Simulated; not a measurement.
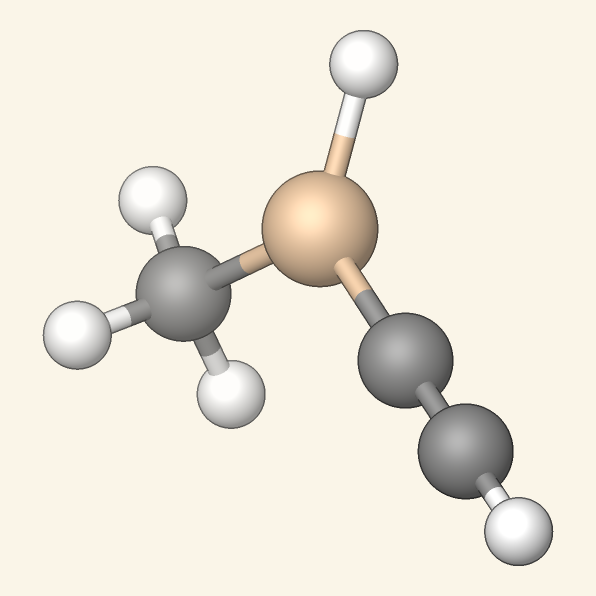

(Drawn from a calculation with the program.)

Rendered structure (ball-and-stick style). Every bond is drawn as one stick, whatever its order. Colours: carbon grey, silicon light orange, hydrogen white.

Charge +1, singlet.

### What is the molecular formula?

C3H5Si(+), 9 atoms: 3 carbon, 5 hydrogen and 1 silicon.

### How many bonds of each kind are drawn?

4 C–H, 2 C–Si, 1 C–C, 1 Si–H. Sticks follow a distance rule.

Cost: the run behind this (9 atoms in its input) took 29 s on 2 threads of Intel Xeon at 2.3 GHz. The host was shared with other jobs. The program was a development build.
